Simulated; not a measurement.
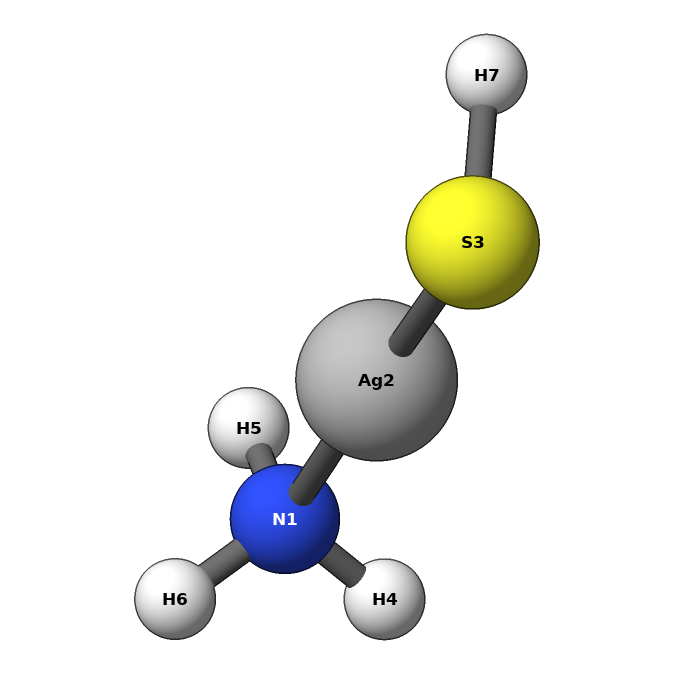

The questions are on Mulliken charges. The species is neutral and a spin singlet. The computed structure is the end point of a PBE0-D4/def2-TZVP optimisation. No frequency run is at hand to confirm it as a minimum. Method: RKS PBE0-D4/def2-TZVP, core potentials on Ag.

Which atom carries the highest charge (most positive or least negative)?

H4, H5, H6 (0.28 e).

And the lowest?

N1 (−0.67 e).

List the Mulliken charges.

| atom | value (e) |
| --- | --- |
| N1 | −0.67 |
| Ag2 | 0.23 |
| S3 | −0.55 |
| H4 | 0.28 |
| H5 | 0.28 |
| H6 | 0.28 |
| H7 | 0.14 |

Mulliken values depend strongly on the basis set and can even reverse the polarity of a bond.

Cost: the run behind this (7 atoms in its input) took 10 s of wall time on 4 threads (processor not recorded). The program was a development build.
